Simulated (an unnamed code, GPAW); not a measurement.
# Screening of a field by 1T-CaCl2 bilayer, AA

Wanted: the out-of-plane polarisability of 1T-CaCl2 bilayer, AA.

Main program and level: GPAW 26.7.0 and the unnamed code; unnamed-code plane waves; layer without images along its normal, relaxation of atoms and in-plane cell, with D3(BJ) dispersion, in the first sound run; inputs show where later runs differ.

## (1) The starting structure

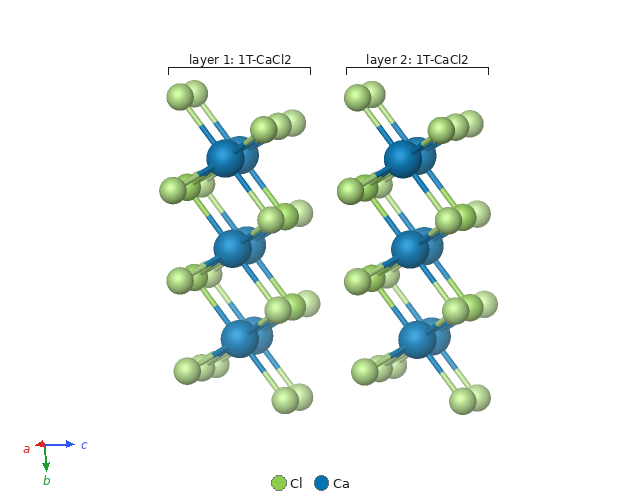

Start, viewed from the side, with the c axis across the page; chlorine green, calcium blue. 1×2×1 cells are drawn. Some periodic images of atoms are drawn too.

The cell holds 6 atoms: 4 Cl and 2 Ca. Its edges and angles: a = 3.762 Å, b = 3.762 Å, c = 23.595 Å, α = 90.0°, β = 90.0°, γ = 120.0°. Regions: layer 1: 1T-CaCl2, 3 atoms (2 Cl and 1 Ca); layer 2: 1T-CaCl2, 3 atoms (2 Cl and 1 Ca). Vacuum lies along c.

## (2) Relaxing the atoms

Forces are removed first; all later runs use this geometry.

Input file input.yaml:

```yaml
crystal:
  lattice:
    - [3.762452, 0.0, 0.0]
    - [-1.881226, 3.2583790125, 0.0]
    - [0.0, 0.0, 23.5946283213]
  atoms:
    - { symbol: Cl, position: [0.6666666667, 0.3333333333, 0.2966776973] }
    - { symbol: Ca, position: [0.0, 0.0, 0.3654923893] }
    - { symbol: Cl, position: [0.3333333333, 0.6666666667, 0.4343070813] }
    - { symbol: Cl, position: [0.6666666667, 0.3333333333, 0.5656929187] }
    - { symbol: Ca, position: [0.0, 0.0, 0.6345076107] }
    - { symbol: Cl, position: [0.3333333333, 0.6666666667, 0.7033223027] }
  periodic: [true, true, false]
kpoints:
  mp_grid: { grid: [9, 9, 1] }
hamiltonian:
  xc: pbe
  dispersion: d3bj
scf:
  occupations: { method: fermi_dirac, width: 0.05 }
relax:
  f_tol: 0.01
  max_steps: 90
  cell: {}
```

The run is started by

```
$ dft run input.yaml --threads 4 --pin off --max-ram 8192MiB --backend cpu --events-out ev --progress --plain --runs-dir out
```

Numbers of over 12 decimals in the logs are rounded to 6 here.

What it wrote:

```text
Warning: crystal.periodic: the lattice vector that does not repeat stood 0.000° off the slab's normal, 23.595 Å along it as the deck builds it. The run solves the slab on a vector along the normal, 42.989 Å long, with every atom where it was (on the deck's vector they left 14.00 Å outside them, and the widest stretch free of ions among them is 3.10 Å). A fractional position that the run reports is one of the run's ce [...]
crystal.periodic: the lattice vector that does not repeat stood 0.000° off the slab's normal, 23.595 Å along it as the deck builds it. The run solves the slab on a vector along the normal, 42.989 Å long, with every atom where it was (on the deck's vector they left 14.00 Å outside them, and the widest stretch free of ions among them is 3.10 Å). A fractional position that the run reports is one of the run's cell, which [...]
Engine: dft, x86_64-unknown-linux-gnu
Pseudopotentials: kind: paw
Pseudopotential: Cl, paw, valence charge 7, recommended cutoff 420 eV (normal), Cl.paw
Pseudopotential: Ca, paw, valence charge 10, recommended cutoff 420 eV (normal), Ca.paw
Functional definition: PBE
  parameter kappa = 0.804
  parameter beta = 0.066725
  exchange = pbe_x(kappa = kappa, mu = beta*pi^2/3)
  correlation = pbe_c(beta = beta)
Crystal: 6 atoms, lattice volume = 527.027 Å³
Basis set: ecut = 420 eV, 10319 PW (Γ), exchange–correlation on 54×54×576 points (8 copies of the dense FFT grid, shifted against one another)
Bands: 30, of which v1, the nominal top of the filled ones, is band 24 counted from 1 (23 counted from 0)
Symmetry: 12 space group operations
Space group: P-3m1 (ITA 164), of the structure as read, at distance tolerance 8.1e-5 Å
k-points: 12 of 81
Non-local potential: Cl, projectors of the file, l = 0: 2, l = 1: 2, l = 2: 2
Non-local potential: Ca, projectors of the file, l = 0: 3, l = 1: 2, l = 2: 2
PAW form: soft (Blöchl's): semilocal exchange-correlation on the pseudo side does not see the compensation charge
PAW one-centre angular grid: Cl, 110 points (default); XC on 64 Gauss nodes
PAW one-centre angular grid: Ca, 110 points (default); XC on 64 Gauss nodes
Initial density: superposition of atomic densities (neutral atoms: chi_scale 0, normalization atom), corrected by the library's trained network
Initial wavefunctions: pseudopotential atomic-orbital guess
Functional: x = pbe(κ = 0.804, μ = 0.219515), c = pbe(β = 0.066725)
SCF iter   1: F=—  HF=-7966.744890 eV  |F-HF|=—  |Δ(HF+E_count)|=         —  Δρ=3.69e-4  dr2=1.15e-3  ethr=1.77e-3  ⟨swp⟩=24.2  Hψ=4029  notcnv=0
preconditioner: auto → Resta (q_TF=auto, 1.830 Å⁻¹)  ε∞=1.5  [insulator: Δε(μ)=5.033 eV  Ē_g=14.695 eV  σ=0.050 eV  W_gap=1.00  n_scr=24 (ndim 8)  ℏωp=10.7 eV  f_vac=0.698  D(μ)=0.00/eV (n_scr^D=0)  ε∞_Penn≈1.5  vacuum switching on, ρ_ref=1.6e-2 e/Å³]
SCF iter   2: F=—  HF=-7966.747174 eV  |F-HF|=—  |Δ(HF+E_count)|=   2.28e-3  Δρ=1.96e-4  dr2=1.91e-4  ethr=2.39e-6  ⟨swp⟩=3.8  Hψ=1076  notcnv=0  defer=18
SCF iter   3: F=—  HF=-7966.747439 eV  |F-HF|=—  |Δ(HF+E_count)|=   2.65e-4  Δρ=6.18e-5  dr2=1.93e-5  ethr=3.98e-7  ⟨swp⟩=3.0  Hψ=728  notcnv=0  defer=18
SCF iter   4: F=—  HF=-7966.747711 eV  |F-HF|=—  |Δ(HF+E_count)|=   2.72e-4  Δρ=1.61e-5  dr2=2.25e-6  ethr=4.02e-8  ⟨swp⟩=3.3  Hψ=745  notcnv=0  defer=18
SCF iter   5: F=—  HF=-7966.747714 eV  |F-HF|=—  |Δ(HF+E_count)|=   2.85e-6  Δρ=6.83e-6  dr2=6.68e-7  ethr=4.69e-9  ⟨swp⟩=3.2  Hψ=751  notcnv=0  defer=18
SCF iter   6: F=-7966.747714 eV  HF=-7966.747714 eV  |F-HF|=2.05e-8  |Δ(HF+E_count)|=   2.85e-8  Δρ=2.39e-6  dr2=2.98e-8  ethr=2.08e-10  ⟨swp⟩=4.5  Hψ=1755  notcnv=0
SCF 1 converged in 6 iterations: F = -7966.747714 eV  dr2 = 2.98e-8
  greatest PAW one-centre occupation: 0.995 electrons in one spin orbital (limit 2), on the Ca atom at site 4 (counted from 0), in its partial waves of l = 0
relax step   1: F+E_penalty+E_count = -7966.74771392 eV  Δ(F+E_penalty+E_count) = +0.000e0 eV  max|allowed force component| = 3.349e-1 eV/Å  Δτ_max = 0.0000 Å  P = +4.813 N/m  Ω = 527.027 Å³  fix = [c, alpha, beta]  reactions: c +0.000 N/m  (6 SCF iters, dr2 threshold 1.00e-7 eV, accepted)
Crystal: 6 atoms, lattice volume = 575.701 Å³
Basis set: ecut = 420 eV, 11399 PW (Γ), exchange–correlation on 54×54×576 points (8 copies of the dense FFT grid, shifted against one another)
Initial density: handed on by an earlier stage of this run
Initial wavefunctions: those handed on with the density
iter 1 solved again at ethr=3.01e-4 eV; its pass at ethr=3.10e-3 eV (dr2=1.44e-1 eV) is discarded
SCF iter   1: F=—  HF=-7967.087535 eV  |F-HF|=—  |Δ(HF+E_count)|=         —  Δρ=3.45e-3  dr2=1.42e-1  ethr=3.01e-4  ⟨swp⟩=2.5  Hψ=2951  notcnv=0
preconditioner: auto → Resta (q_TF=auto, 1.803 Å⁻¹)  ε∞=1.7  [insulator: Δε(μ)=5.599 eV  Ē_g=10.614 eV  σ=0.050 eV  W_gap=1.00  n_scr=24 (ndim 8)  ℏωp=8.8 eV  f_vac=0.711  D(μ)=0.00/eV (n_scr^D=0)  ε∞_Penn≈1.7  vacuum switching on, ρ_ref=8.2e-3 e/Å³]
SCF iter   2: F=—  HF=-7967.054698 eV  |F-HF|=—  |Δ(HF+E_count)|=   3.28e-2  Δρ=1.61e-3  dr2=1.37e-2  ethr=2.95e-4  ⟨swp⟩=2.8  Hψ=692  notcnv=0  defer=4
SCF iter   3: F=—  HF=-7967.052832 eV  |F-HF|=—  |Δ(HF+E_count)|=   1.87e-3  Δρ=6.07e-4  dr2=2.77e-3  ethr=2.84e-5  ⟨swp⟩=2.8  Hψ=697  notcnv=0  defer=4
SCF iter   4: F=—  HF=-7967.052917 eV  |F-HF|=—  |Δ(HF+E_count)|=   8.52e-5  Δρ=1.15e-4  dr2=5.51e-5  ethr=5.77e-6  ⟨swp⟩=2.7  Hψ=672  notcnv=0  defer=4
SCF iter   5: F=—  HF=-7967.053124 eV  |F-HF|=—  |Δ(HF+E_count)|=   2.07e-4  Δρ=4.12e-5  dr2=2.07e-5  ethr=1.15e-7  ⟨swp⟩=3.0  Hψ=728  notcnv=0  defer=4
SCF iter   6: F=—  HF=-7967.053118 eV  |F-HF|=—  |Δ(HF+E_count)|=   5.31e-6  Δρ=9.16e-6  dr2=6.38e-7  ethr=4.31e-8  ⟨swp⟩=3.2  Hψ=687  notcnv=0  defer=4
SCF iter   7: F=-7967.053118 eV  HF=-7967.053118 eV  |F-HF|=1.47e-8  |Δ(HF+E_count)|=   8.74e-9  Δρ=3.08e-6  dr2=6.31e-8  ethr=1.25e-9  ⟨swp⟩=5.7  Hψ=1485  notcnv=0
SCF 2 converged in 7 iterations: F = -7967.053118 eV  dr2 = 6.31e-8
relax step   2: F+E_penalty+E_count = -7967.05311841 eV  Δ(F+E_penalty+E_count) = -3.054e-1 eV  max|allowed force component| = 2.822e-1 eV/Å  Δτ_max = 0.1910 Å  P = +3.417 N/m  Ω = 575.701 Å³  energy of the carried Pulay correction = -3.330e-4 eV  fix = [c, alpha, beta]  reactions: c +0.000 N/m  (7 SCF iters, dr2 threshold 6.00e-7 eV, accepted)
Crystal: 6 atoms, lattice volume = 601.899 Å³
Basis set: ecut = 420 eV, 11795 PW (Γ), exchange–correlation on 54×54×576 points (8 copies of the dense FFT grid, shifted against one another)
iter 1 solved again at ethr=2.71e-4 eV; its pass at ethr=3.10e-3 eV (dr2=1.30e-1 eV) is discarded
SCF iter   1: F=—  HF=-7967.151417 eV  |F-HF|=—  |Δ(HF+E_count)|=         —  Δρ=4.23e-3  dr2=1.31e-1  ethr=2.71e-4  ⟨swp⟩=2.2  Hψ=2887  notcnv=0
preconditioner: auto → Resta (q_TF=auto, 1.790 Å⁻¹)  ε∞=1.6  [insulator: Δε(μ)=5.638 eV  Ē_g=10.652 eV  σ=0.050 eV  W_gap=1.00  n_scr=24 (ndim 8)  ℏωp=8.6 eV  f_vac=0.721  D(μ)=0.00/eV (n_scr^D=0)  ε∞_Penn≈1.6  vacuum switching on, ρ_ref=8.2e-3 e/Å³]
SCF iter   2: F=—  HF=-7967.141618 eV  |F-HF|=—  |Δ(HF+E_count)|=   9.80e-3  Δρ=1.99e-3  dr2=1.82e-2  ethr=2.71e-4  ⟨swp⟩=3.9  Hψ=651  notcnv=0
SCF iter   3: F=—  HF=-7967.144634 eV  |F-HF|=—  |Δ(HF+E_count)|=   3.02e-3  Δρ=9.06e-4  dr2=4.23e-3  ethr=3.80e-5  ⟨swp⟩=2.5  Hψ=634  notcnv=0  defer=2
SCF iter   4: F=—  HF=-7967.145988 eV  |F-HF|=—  |Δ(HF+E_count)|=   1.35e-3  Δρ=1.26e-4  dr2=9.06e-5  ethr=8.81e-6  ⟨swp⟩=2.3  Hψ=598  notcnv=0  defer=2
SCF iter   5: F=—  HF=-7967.146150 eV  |F-HF|=—  |Δ(HF+E_count)|=   1.62e-4  Δρ=4.77e-5  dr2=1.64e-5  ethr=1.89e-7  ⟨swp⟩=2.8  Hψ=720  notcnv=0  defer=2
SCF iter   6: F=—  HF=-7967.146152 eV  |F-HF|=—  |Δ(HF+E_count)|=   2.32e-6  Δρ=1.64e-5  dr2=1.49e-6  ethr=3.41e-8  ⟨swp⟩=2.4  Hψ=571  notcnv=0  defer=2
SCF iter   7: F=-7967.146153 eV  HF=-7967.146152 eV  |F-HF|=1.81e-8  |Δ(HF+E_count)|=   5.87e-7  Δρ=3.53e-6  dr2=7.76e-8  ethr=1.25e-9  ⟨swp⟩=6.0  Hψ=1610  notcnv=0
SCF 3 converged in 7 iterations: F = -7967.146153 eV  dr2 = 7.76e-8
relax step   3: F+E_penalty+E_count = -7967.14615251 eV  Δ(F+E_penalty+E_count) = -9.303e-2 eV  max|allowed force component| = 8.411e-2 eV/Å  Δτ_max = 0.1951 Å  P = +1.093 N/m  Ω = 601.899 Å³  energy of the carried Pulay correction = -5.004e-4 eV  fix = [c, alpha, beta]  reactions: c +0.000 N/m  (7 SCF iters, dr2 threshold 6.00e-7 eV, accepted)
[...]
relax step   4: F+E_penalty+E_count = -7967.15725362 eV  Δ(F+E_penalty+E_count) = -1.110e-2 eV  max|allowed force component| = 4.033e-2 eV/Å  Δτ_max = 0.1698 Å  P = +0.099 N/m  Ω = 616.617 Å³  energy of the carried Pulay correction = -5.911e-4 eV  fix = [c, alpha, beta]  reactions: c +0.000 N/m  (6 SCF iters, dr2 threshold 6.00e-7 eV, accepted)
[...]
relax step   5: F+E_penalty+E_count = -7967.15971619 eV  Δ(F+E_penalty+E_count) = -2.463e-3 eV  max|allowed force component| = 8.083e-3 eV/Å  Δτ_max = 0.0470 Å  P = -0.001 N/m  Ω = 618.034 Å³  energy of the carried Pulay correction = -5.998e-4 eV  fix = [c, alpha, beta]  reactions: c -0.000 N/m  (6 SCF iters, dr2 threshold 1.02e-7 eV, accepted)
[...]
relax step   6: F+E_penalty+E_count = -7967.15985431 eV  Δ(F+E_penalty+E_count) = -1.381e-4 eV  max|allowed force component| = 2.095e-3 eV/Å  Δτ_max = 0.0140 Å  P = +0.008 N/m  Ω = 617.653 Å³  energy of the carried Pulay correction = -5.974e-4 eV  fix = [c, alpha, beta]  reactions: c +0.000 N/m  (9 SCF iters, accepted)
Basis set: ecut = 420 eV, 12035 PW (Γ), exchange–correlation on 60×60×576 points (8 copies of the dense FFT grid, shifted against one another)
Initial wavefunctions: pseudopotential atomic-orbital guess (no wavefunctions were taken with the density)
iter 1 solved again at ethr=1.05e-5 eV; its pass at ethr=3.10e-3 eV (dr2=5.05e-3 eV) is discarded
SCF iter   1: F=—  HF=-7967.161126 eV  |F-HF|=—  |Δ(HF+E_count)|=         —  Δρ=7.86e-5  dr2=4.30e-6  ethr=1.05e-5  ⟨swp⟩=4.5  Hψ=4774  notcnv=0
eigensolver tolerance schedule: the retry pair's looser diagonalisation over-reported the residual by 1172.93 of it (diagonalisation noise at an unbounded share of the residual, at the tolerance the schedule requests for it); recorded, not acted on — ethr = c·dr2/N_el stays at c = 1.0e-1
SCF iter   2: F=—  HF=-7967.161613 eV  |F-HF|=—  |Δ(HF+E_count)|=   4.87e-4  Δρ=4.00e-5  dr2=1.12e-6  ethr=8.96e-9  ⟨swp⟩=4.2  Hψ=1038  notcnv=0
SCF iter   3: F=—  HF=-7967.161729 eV  |F-HF|=—  |Δ(HF+E_count)|=   1.16e-4  Δρ=5.24e-6  dr2=2.30e-7  ethr=2.33e-9  ⟨swp⟩=2.2  Hψ=675  notcnv=0
SCF iter   4: F=—  HF=-7967.161730 eV  |F-HF|=—  |Δ(HF+E_count)|=   5.64e-7  Δρ=1.48e-6  dr2=8.32e-9  ethr=4.79e-10  ⟨swp⟩=3.2  Hψ=741  notcnv=0
SCF iter   5: F=—  HF=-7967.161730 eV  |F-HF|=—  |Δ(HF+E_count)|=   2.55e-9  Δρ=2.85e-7  dr2=2.13e-10  ethr=1.73e-11  ⟨swp⟩=2.3  Hψ=671  notcnv=0
SCF iter   6: F=—  HF=-7967.161730 eV  |F-HF|=—  |Δ(HF+E_count)|=  1.46e-10  Δρ=6.94e-8  dr2=2.78e-11  ethr=1.00e-12  ⟨swp⟩=3.3  Hψ=785  notcnv=0
SCF iter   7: F=-7967.161730 eV  HF=-7967.161730 eV  |F-HF|=3.21e-10  |Δ(HF+E_count)|=  5.08e-10  Δρ=3.22e-8  dr2=5.87e-12  ethr=1.00e-12  ⟨swp⟩=7.9  Hψ=2000  notcnv=0
SCF 7 converged in 7 iterations: F = -7967.161730 eV  dr2 = 5.87e-12
relax step   7: F+E_penalty+E_count = -7967.16172997 eV  Δ(F+E_penalty+E_count) = -1.876e-3 eV  max|allowed force component| = 2.025e-3 eV/Å  Δτ_max = 0.0000 Å  P = +0.038 N/m  Ω = 617.653 Å³  fix = [c, alpha, beta]  reactions: c +0.000 N/m  stress off target by 3.79e-2 N/m on what of the cell is left free  SCF on the basis re-selected at this cell (its energy is not comparable with the rows above)  (7 SCF iters)
basis re-selected at this cell: Δ(F+E_penalty+E_count) = -1.876e-3 eV, ΔP = +0.030 N/m vs the last step (what re-selecting the basis moved, of the pressure what is left beyond the Pulay correction that the steps carried, after the strain that the cell walked since its last selection, with what the two solves' SCF thresholds leave and, on support functions, any second-order correction that the steps lacked; it is no measure of the basis error at this ecutwfc). The dense FFT grid was sized anew with the basis: this SCF ran on 30×30×288 points, the steps before it on 27×27×288, so part of this shift can come from that change (see relax.cell in the input reference). [rest of the remark cut]
SCF converged after 7 iterations
Free energy (F): -7967.161730 eV
Harris-Foulkes:  -7967.161730 eV  (|F-HF|=3.21e-10)
Internal energy: -7967.161730 eV  (E = F + TS)
E sigma→0 (E₀):  -7967.161730 eV
Fermi energy:    -5.251966 eV
--- Per-component energies (eV) ---
  E_band       = -893.546199
  E_kinetic    = 1202.880494
  E_local      = -106610.206837  (includes V_loc(G=0)·N_el)
  E_nonlocal   = 240.667497
  E_hartree    = 52611.781661
  E_xc         = -705.661764
  E_vxc        = -833.860198  (∫ρ·V_xc dr)
  E_paw        = -4353.982082  (= ΣΔE_a)
  E_vpaw       = -116.590978  (= ΣTr[D̂ρ^β])
  E_aug_tail   = 0.000349  (compensation charges beyond the density's cutoff)
  E_ewald      = 49648.432295
  E_disp       = -1.073343  (pairwise vdW)
  E_smearing   = -0.000000  (= −TS)
  E_closure    = 0.000000  (closes the sum)
  Σ components = -7967.161730   (vs F -7967.161730, Δ=0.00e0)
--- Forces (eV/Å), atoms counted from 1 ---
  atom   1  Cl     0.00000000     0.00000000    -0.00202535
  atom   2  Ca     0.00000000    -0.00000000     0.00140065
  atom   3  Cl    -0.00000000    -0.00000000    -0.00082917
  atom   4  Cl    -0.00000000     0.00000000     0.00082917
  atom   5  Ca     0.00000000     0.00000000    -0.00140065
  atom   6  Cl     0.00000000    -0.00000000     0.00202535
  max |Σ_I F_I| component: 4.34e-19 eV/Å
--- 2D stress c σ (N/m, compression-positive) ---
        0.037908       0.000000      -0.000000
        0.000000       0.037908      -0.000000
       -0.000000      -0.000000       0.000000
  P = ½ c Tr σ = 0.0379 N/m
--- Relaxed structure (6 steps of the walk, 6 accepted, 1 SCFs on fresh bases) ---
  F+E_penalty+E_count = -7967.16172997 eV   max|allowed force component| = 2.025e-3 eV/Å   (the final SCF, on the basis selected at the relaxed cell)
  cell:  # Å, volume = 617.6526 Å³
    - [4.073117, 0.0, 0]
    - [-2.036558, 3.527423, 0]
    - [0, 0, 42.989257]
  atoms:
    - { symbol: Cl, position: [0.666667, 0.333333, 0.174462] }
    - { symbol: Ca, position: [0, 0, 0.207407] }
    - { symbol: Cl, position: [0.333333, 0.666667, 0.240178] }
    - { symbol: Cl, position: [0.666667, 0.333333, 0.308672] }
    - { symbol: Ca, position: [0, 0, 0.341442] }
    - { symbol: Cl, position: [0.333333, 0.666667, 0.374388] }
```

The job ended after 17 s (4 threads of Intel Xeon 6975P-C (Granite Rapids), shared host; peak memory 1 GiB).

Step by step:

```tsv
step	energy less that of the first step (eV)	largest force component (eV/Å)	volume (Å³)
1	0.0000	0.3349	527.03
2	-0.3054	0.2822	575.70
3	-0.3984	0.0841	601.90
4	-0.4095	0.0403	616.62
5	-0.4120	0.0081	618.03
6	-0.4121	0.0021	617.65
7*	-0.4140	0.0020	617.65
```

Relaxation steps marked * repeat the geometry before them on a plane-wave basis chosen anew for their cell, so energy and pressure can jump there.

Forces are held to the 12 operations that the run works with; a distortion that breaks them can't arise in this run.

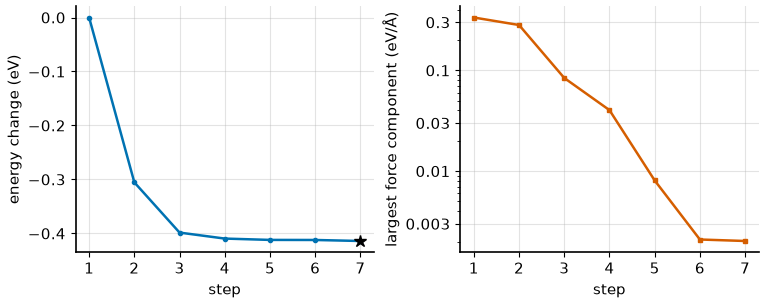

Energy and largest force along the relaxation. Stars mark steps on a basis chosen anew.

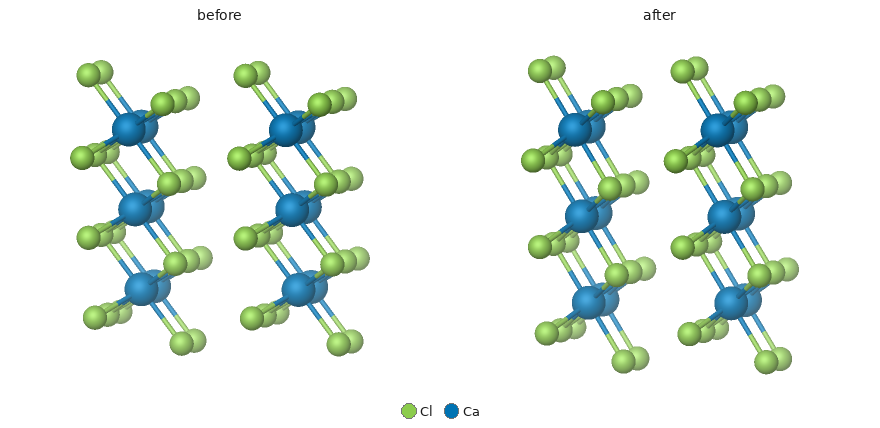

The structure before and after the relaxation, drawn at the same scale.

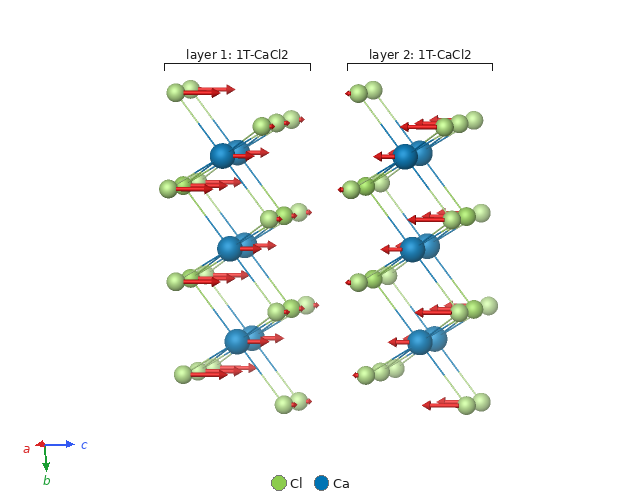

Displacements in the relaxation, exaggerated, measured against the changing cell; the longest in the cell stands for 0.50 Å. 1×2×1 cells are drawn. Some periodic images of atoms are drawn too.

```tsv
cell as run	before	after	change
a (Å)	3.762	4.073	+8.3 %
b (Å)	3.762	4.073	+8.3 %
```

The atoms that moved most (Å, along periodic axes as changes of fractional coordinates times the final cell, across vacuum about the mean position):

```tsv
atom	dx	dy	dz	length
Cl6	0.000	0.000	-0.500	0.500
Cl1	0.000	0.000	0.500	0.500
Ca2	0.000	0.000	0.293	0.293
Ca5	0.000	0.000	-0.293	0.293
Cl4	0.000	0.000	-0.078	0.078
Cl3	0.000	0.000	0.078	0.078
```

Final coordinates:

```cif
data_structure
_symmetry_space_group_name_H-M 'P 1'
_symmetry_Int_Tables_number 1
_cell_length_a 4.0731
_cell_length_b 4.0731
_cell_length_c 42.9893
_cell_angle_alpha 90.000
_cell_angle_beta 90.000
_cell_angle_gamma 120.000
_cell_volume 617.65
loop_
_atom_site_label
_atom_site_type_symbol
_atom_site_fract_x
_atom_site_fract_y
_atom_site_fract_z
_atom_site_occupancy
Cl1 Cl 0.66667 0.33333 0.17446 1
Ca2 Ca 0.00000 0.00000 0.20741 1
Cl3 Cl 0.33333 0.66667 0.24018 1
Cl4 Cl 0.66667 0.33333 0.30867 1
Ca5 Ca 0.00000 0.00000 0.34144 1
Cl6 Cl 0.33333 0.66667 0.37439 1
```

Numbers from this step:

| Quantity | Value |
| --- | --- |
| free energy | -7967.1617 eV |
| gap by band count | 5.542 eV |
| symmetry operations | 12 |

The relaxation lowered the energy of the cell by 0.414 eV.

(Continued in part 2 of 3.)

[Logs are printed without paths, hosts, clocks, repeated set-up lines and the standing remarks that a program may print on its own settings, such as how far it seeks lower states.]

[Hosts, paths, dates, database ids (printed as entryN), source tags and the programs' standing remarks are cut or masked in the printed files.]
